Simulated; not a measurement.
# Geometry relaxation of Ag$_{2}$C

Ag$_{2}$C (R-3m, 3 atoms in the cell), computed with DFT, LDA, all-electron LAPW, scalar-relativistic, no spin polarisation.

It belongs to a series of runs on one base structure; here: cell and atoms relaxed, LAPW.

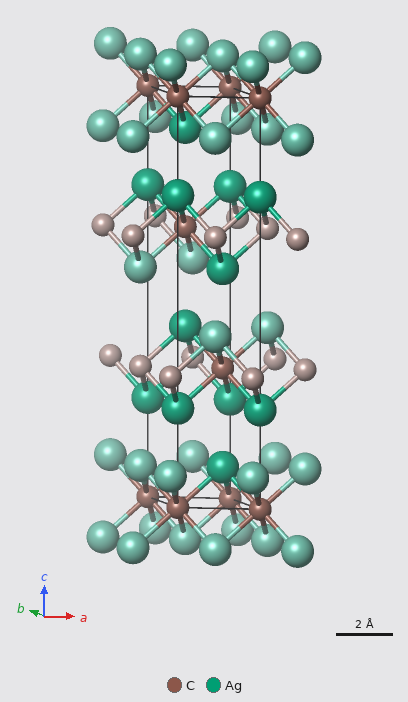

Fig. 1: The input geometry (ball-and-stick view of the cell 3 times as large as that of the calculation, set on its symmetry axes, seen slightly off an axis; neighbours outside the cell are drawn fainter). Near neighbours in the crystal (not all of them lie inside the picture): C has 6 Ag at 2.23 Å; Ag has 3 C at 2.23 Å.

Results in brief:

| quantity | value |
| --- | --- |
| outcome | converged |
| space group (tolerance 0.01 Å) | R-3m (166) |
| electrons in bands (core shells apart) | 64 |
| free energy | −290072.6238 eV |
| Fermi energy | 17.903 eV |
| pressure | −0.02 GPa |
| final volume | 39.90 Å³ |
| largest force (length of the vector) at the end | under 0.001 eV/Å |
| final cell | a = 5.325 Å, b = 5.325 Å, c = 5.325 Å, α = 33.02°, β = 33.02°, γ = 33.02° |
| hardware | 1 thread of Arm Neoverse V1, 24 GiB of memory available, shared host |
| wall time | 3.6 min |
| peak memory | 1.5 GiB |

The input:
```yaml
crystal:
  lattice:
    - [1.513290179, -0.8736984922, 5.0298233832]
    - [0.0, 1.7473969844, 5.0298233832]
    - [-1.513290179, -0.8736984922, 5.0298233832]
  atoms:
    - { symbol: C, position: [0.0, 0.0, 0.0] }
    - { symbol: Ag, position: [0.2412175721, 0.2412175721, 0.2412175721] }
    - { symbol: Ag, position: [0.7587824279, 0.7587824279, 0.7587824279] }
kpoints:
  mp_grid: { grid: [14, 14, 14] }
scf:
  occupations: { method: fermi_dirac, width: 0.05 }
hamiltonian:
  xc: lda
  pseudopotentials: { kind: all_electron, lapw: { basis_error: 0.0005 } }
output:
  forces: true
  stress: true
  eigenvalues: true
relax:
  f_tol: 0.005
  max_steps: 12
  cell: {}
```

Launched with:
```bash
dft run input.yaml --threads 1 --pin off --max-ram 3072MiB --backend cpu --events-out ev --progress --plain --runs-dir out
```

What the program printed:
```
The last accepted step is kept in [file] (removed where the run ends without a failure and the disk answers)
LAPW: plane waves up to 9.684 Å⁻¹, error target 5.0e-4 eV per atom; small_component_spin mean_spin; C in spheres of 0.917 Å, 6 of its electrons in bands, Dirac shells []; Ag in spheres of 1.249 Å, 29 of its electrons in bands, Dirac shells [] (how accurate: hamiltonian.pseudopotentials.lapw.basis_error, Limitations)
Engine: dft, aarch64-unknown-linux-gnu
Pseudopotentials: kind: all_electron
Pseudopotential: C, LAPW, valence charge 6, lapw/all_electron/scalar/gaussian/C, Koelling and Harmon's equation, gaussian nucleus
Pseudopotential: Ag, LAPW, valence charge 29, lapw/all_electron/scalar/gaussian/Ag, Koelling and Harmon's equation, gaussian nucleus
Functional definition: SPW92
  exchange = slater_x
  correlation = pw_c
Crystal: 3 atoms, lattice volume = 39.901 Å³
Basis set: ecut = 357.309130427674 eV, 627 PW (Γ), FFT grids on a1−a3, a2−a3, a3, exchange–correlation at level 2
Bands: 39, of which v1, the nominal top of the filled ones, is band 32 counted from 1 (31 counted from 0)
Symmetry: 12 space group operations
Space group: R-3m (ITA 166), of the structure as read, at distance tolerance 3.4e-5 Å
k-points: 288 of 2744
Non-local potential: C, projectors of the file, none
Non-local potential: Ag, projectors of the file, none
Initial density: superposition of atomic densities (chi_scale 0.1, normalization cell, long waves kept (reshape's long-wave potential 0.08 eV rms))
Initial wavefunctions: plane waves of lowest kinetic energy (no species holds an atomic orbital)
Functional: x = slater, c = lda
iter 1 solved again at ethr=1.10e-2 eV; its pass at ethr=1.00e-1 eV (dr2=7.02e0 eV) is discarded
SCF iter   1: F=—  HF=-290075.048924 eV  |F-HF|=—  |Δ(HF+E_count)|=         —  Δρ=9.80e-2  dr2=7.03e0  ethr=1.10e-2  ⟨swp⟩=2.0  Hψ=72113  notcnv=0
preconditioner: auto → Kerker (q_TF=auto, 2.952 Å⁻¹)  [metal: Δε(μ)=0.009 eV  Ē_g=11.775 eV  σ=0.050 eV  W_gap=0.04  n_scr=22 (ndim 8)  ℏωp=30.0 eV  f_vac=0.005  D(μ)=1.67/eV (n_scr^D=16)]
iter 2 solved again at ethr=1.66e-4 eV; its pass at ethr=1.10e-2 eV (dr2=1.06e-1 eV) is discarded
SCF iter   2: F=—  HF=-290073.297120 eV  |F-HF|=—  |Δ(HF+E_count)|=    1.75e0  Δρ=2.12e-2  dr2=1.06e-1  ethr=1.66e-4  ⟨swp⟩=2.0  Hψ=56147  notcnv=0
SCF iter   3: F=—  HF=-290072.688250 eV  |F-HF|=—  |Δ(HF+E_count)|=   6.09e-1  Δρ=1.87e-2  dr2=3.00e-1  ethr=1.66e-4  ⟨swp⟩=3.0  Hψ=35068  notcnv=0
SCF iter   4: F=—  HF=-290072.636935 eV  |F-HF|=—  |Δ(HF+E_count)|=         —  Δρ=8.51e-3  dr2=7.54e-2  ethr=1.66e-4  ⟨swp⟩=2.0  Hψ=31352  notcnv=0
the basis was enlarged: its passes take 686.5 KiB over the memory plan, 1 of 1 planned eigensolver slots
SCF iter   5: F=—  HF=-290072.624153 eV  |F-HF|=—  |Δ(HF+E_count)|=   1.28e-2  Δρ=2.29e-3  dr2=4.22e-3  ethr=1.18e-4  ⟨swp⟩=2.0  Hψ=32583  notcnv=0
SCF iter   6: F=—  HF=-290072.623889 eV  |F-HF|=—  |Δ(HF+E_count)|=   2.64e-4  Δρ=1.11e-3  dr2=4.99e-4  ethr=6.59e-6  ⟨swp⟩=2.0  Hψ=32334  notcnv=0
SCF iter   7: F=—  HF=-290072.623786 eV  |F-HF|=—  |Δ(HF+E_count)|=   1.03e-4  Δρ=3.21e-4  dr2=1.01e-4  ethr=7.80e-7  ⟨swp⟩=2.0  Hψ=32336  notcnv=0
SCF iter   8: F=—  HF=-290072.623770 eV  |F-HF|=—  |Δ(HF+E_count)|=   1.64e-5  Δρ=1.79e-4  dr2=2.23e-5  ethr=1.58e-7  ⟨swp⟩=2.0  Hψ=32331  notcnv=0
SCF iter   9: F=—  HF=-290072.623761 eV  |F-HF|=—  |Δ(HF+E_count)|=   9.10e-6  Δρ=6.26e-5  dr2=2.41e-6  ethr=3.48e-8  ⟨swp⟩=2.0  Hψ=32331  notcnv=0
SCF iter  10: F=-290072.623760 eV  HF=-290072.623760 eV  |F-HF|=1.93e-8  |Δ(HF+E_count)|=   8.31e-7  Δρ=1.17e-5  dr2=5.29e-8  ethr=3.77e-9  ⟨swp⟩=2.0  Hψ=32331  notcnv=0
the search or the solves at the SCF's close seem to have found levels that the self-consistency loop had missed (the run counts 1). By its estimate they hold under 1e-12 electrons; where the run keeps them, the occupations were computed again with them
SCF 1 converged in 10 iterations: F = -290072.623760 eV  dr2 = 5.29e-8
relax step   1: F+E_penalty+E_count = -290072.62376001 eV  Δ(F+E_penalty+E_count) = +0.000e0 eV  max|allowed force component| = 3.812e-4 eV/Å  Δτ_max = 0.0000 Å  P = -0.017 GPa  Ω = 39.901 Å³  (10 SCF iters, accepted)
Initial density: handed on by an earlier stage of this run
Initial wavefunctions: those handed on with the density
iter 1 solved again at ethr=6.79e-11 eV; its pass at ethr=1.00e-1 eV (dr2=4.34e-8 eV) is discarded
SCF iter   1: F=—  HF=-290072.623760 eV  |F-HF|=—  |Δ(HF+E_count)|=         —  Δρ=1.04e-5  dr2=4.36e-8  ethr=6.79e-11  ⟨swp⟩=5.0  Hψ=56516  notcnv=0
preconditioner: auto → Kerker (q_TF=auto, 2.952 Å⁻¹)  [metal: Δε(μ)=0.007 eV  Ē_g=12.582 eV  σ=0.050 eV  W_gap=0.04  n_scr=22 (ndim 8)  ℏωp=30.0 eV  f_vac=0.000  D(μ)=1.36/eV (n_scr^D=8)]
SCF iter   2: F=-290072.623760 eV  HF=-290072.623760 eV  |F-HF|=8.09e-9  |Δ(HF+E_count)|=   7.63e-9  Δρ=7.36e-6  dr2=2.35e-8  ethr=6.79e-11  ⟨swp⟩=2.0  Hψ=32331  notcnv=0
SCF 2 converged in 2 iterations: F = -290072.623760 eV  dr2 = 2.35e-8
relax step   2: F+E_penalty+E_count = -290072.62376002 eV  Δ(F+E_penalty+E_count) = -3.318e-9 eV  max|allowed force component| = 2.553e-4 eV/Å  Δτ_max = 0.0000 Å  P = -0.018 GPa  Ω = 39.901 Å³  stress off target by 3.31e-2 GPa  SCF on the basis re-selected at this cell (its energy is not comparable with the rows above)  (2 SCF iters)
```

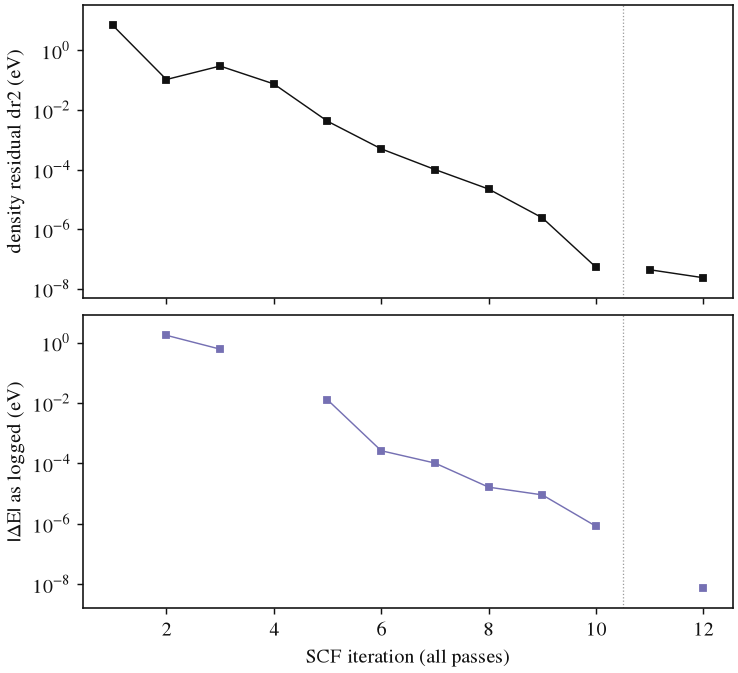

Fig. 2: Convergence of the self-consistent field: density residual dr2 and size of the energy change against the SCF iteration. The dotted lines part the SCF passes of the relaxation: geometry steps, rejected trials and re-solves on a re-selected basis. The passes take 10 and 2 iterations.

```
basis re-selected at this cell: Δ(F+E_penalty+E_count) = -3.318e-9 eV, ΔP = -0.001 GPa vs the last step (what re-selecting the basis moved, after the strain that the cell walked since its last selection, with what the two solves' SCF thresholds leave and, on support functions, any second-order correction that the steps lacked; it is no measure of the basis error at this ecutwfc). This SCF's stress stands 3.31e-2 GPa from its target on what of the cell is left free (relax.cell.stress_tol is 5.00e-2 GPa) and its largest allowed force component is 2.55e-4 eV/Å (relax.f_tol is 5.00e-3 eV/Å): within both
SCF converged after 2 iterations
Free energy (F): -290072.623760 eV
Harris-Foulkes:  -290072.623760 eV  (|F-HF|=8.09e-9)
Internal energy: -290072.612981 eV  (E = F + TS)
E sigma→0 (E₀):  -290072.618371 eV
Entropy (-TS):   -0.010779 eV (-3.593 meV/atom)
Fermi energy:    17.902584 eV
--- Per-component energies (eV) ---
  E_band       = -7676.742539
  E_kinetic    = 303155.623543
  E_xc         = -8000.515733
  E_electrostatic = -585227.720791  (all electrons and nuclei)
  E_smearing   = -0.010779  (= −TS)
  E_closure    = 0.000000  (closes the sum)
  E_atoms      = -290059.308186  (free atoms, spherical and without spin; not in F)
  Σ components = -290072.623760   (vs F -290072.623760, Δ=0.00e0)
  Basis errors (estimates in eV, not in F): energy 1.8e-4 per atom: plane waves 1.7e-4 (9.5e-5 summed), levels above the bands 1.4e-114, relativity 5.9e-9, radial functions 1.1e-5, core shells 4.1e-7; eigenvalues (radial functions only) 8.8e-7; not estimated: angular momenta, meshes, grids; target (lapw.basis_error) 5.0e-4; muffin-tin radii C 0.917 Å, Ag 1.249 Å
--- Forces (eV/Å), atoms counted from 1 ---
  atom   1  C      0.00000000     0.00000000    -0.00000000
  atom   2  Ag     0.00000000    -0.00000000    -0.00025526
  atom   3  Ag     0.00000000     0.00000000     0.00025526
  max |Σ_I F_I| component: 9.25e-18 eV/Å
--- Stress (GPa, compression-positive) ---
       -0.033059       0.000000      -0.000000
        0.000000      -0.033059       0.000000
       -0.000000       0.000000       0.011567
  P = ⅓ Tr σ = -0.0182 GPa (-0.182 kbar)
--- Band table (eV; the first three rows and the last of 288) ---
  k-point 0: bands = ["-338.1490", "-338.1490", "-338.1490", "-338.1490", "-338.1317", "-338.1317", "-338.1100", "-338.1100", "-338.1100", "-338.1100", "-246.4125", "-74.4197", "-74.4076", "-38.0602", "-37.9500", "-37.9098", "-37.9098", "-37.8897", "-37.8897", "5.1558", "10.4634", "11.9958", "11.9958", "12.5101", "12.6172", "12.6172", "13.3093", "13.3093", "13.7329", "14.0109", "14.0109", "15.7238", "20.0257", "20.0257", "25.7103", "26.2444", "31.8966", "31.8966", "32.3830"]
  k-point 1: bands = ["-338.1490", "-338.1490", "-338.1490", "-338.1490", "-338.1317", "-338.1317", "-338.1100", "-338.1100", "-338.1100", "-338.1100", "-246.4125", "-74.4192", "-74.4075", "-38.0585", "-37.9516", "-37.9126", "-37.9108", "-37.8935", "-37.8906", "5.2337", "10.5404", "11.8885", "12.0378", "12.5528", "12.5923", "12.6521", "13.2118", "13.3194", "13.3768", "13.9939", "14.5138", "15.8265", "19.8057", "20.0075", "25.6978", "26.5543", "31.1604", "31.8844", "32.3502"]
  k-point 2: bands = ["-338.1490", "-338.1490", "-338.1490", "-338.1490", "-338.1317", "-338.1317", "-338.1100", "-338.1100", "-338.1100", "-338.1100", "-246.4125", "-74.4180", "-74.4071", "-38.0537", "-37.9566", "-37.9200", "-37.9136", "-37.9039", "-37.8931", "5.4570", "10.7476", "11.6591", "12.1483", "12.4703", "12.6682", "12.7384", "12.9766", "13.0823", "13.3694", "13.9525", "15.1435", "16.1906", "19.2588", "19.9540", "25.6760", "27.2822", "29.5948", "31.6871", "31.8061"]
  k-point 287: bands = ["-338.1490", "-338.1490", "-338.1490", "-338.1490", "-338.1317", "-338.1317", "-338.1100", "-338.1100", "-338.1100", "-338.1100", "-246.4125", "-74.4184", "-74.4089", "-38.0392", "-37.9712", "-37.9078", "-37.9078", "-37.8917", "-37.8917", "5.4393", "10.0692", "11.8129", "12.3699", "12.3699", "12.6703", "12.6703", "13.0319", "13.0319", "13.0727", "13.7025", "13.7025", "18.3115", "20.1634", "20.1634", "23.1331", "29.2568", "30.5657", "33.2170", "33.2170"]
--- Relaxed structure (1 steps of the walk, 1 accepted, 1 SCFs on fresh bases) ---
  F+E_penalty+E_count = -290072.62376002 eV   max|allowed force component| = 2.553e-4 eV/Å   (the final SCF, on the basis selected at the relaxed cell)
  cell:  # Å, volume = 39.9014 Å³
    - [1.5132901789933602, -0.8736984922038334, 5.0298233832]
    - [0.0, 1.7473969844076669, 5.0298233832]
    - [-1.5132901789933602, -0.8736984922038334, 5.0298233832]
  atoms:
    - { symbol: C, position: [0.0, 0.0, 0.0] }
    - { symbol: Ag, position: [0.24121757210000006, 0.24121757210000006, 0.24121757210000006] }
    - { symbol: Ag, position: [0.7587824279, 0.7587824279, 0.7587824279] }
```

Trajectory as extended XYZ (Å, eV, eV/Å), 2 frames, from step=1 to step=2:
```
3
Lattice="1.5133 -0.8737 5.0298 0.0000 1.7474 5.0298 -1.5133 -0.8737 5.0298" Properties=species:S:1:pos:R:3:forces:R:3 step=1 energy=-290072.62376 pressure_GPa=-0.02
C     0.0000    0.0000    0.0000    0.0000   0.0000   0.0000
Ag    0.0000    0.0000    3.6398    0.0000   0.0000  -0.0004
Ag    0.0000    0.0000   11.4496    0.0000   0.0000   0.0004
3
Lattice="1.5133 -0.8737 5.0298 0.0000 1.7474 5.0298 -1.5133 -0.8737 5.0298" Properties=species:S:1:pos:R:3:forces:R:3 step=2 energy=-290072.62376 pressure_GPa=-0.02
C     0.0000    0.0000    0.0000    0.0000   0.0000   0.0000
Ag    0.0000    0.0000    3.6398    0.0000   0.0000  -0.0003
Ag    0.0000    0.0000   11.4496    0.0000   0.0000   0.0003
```
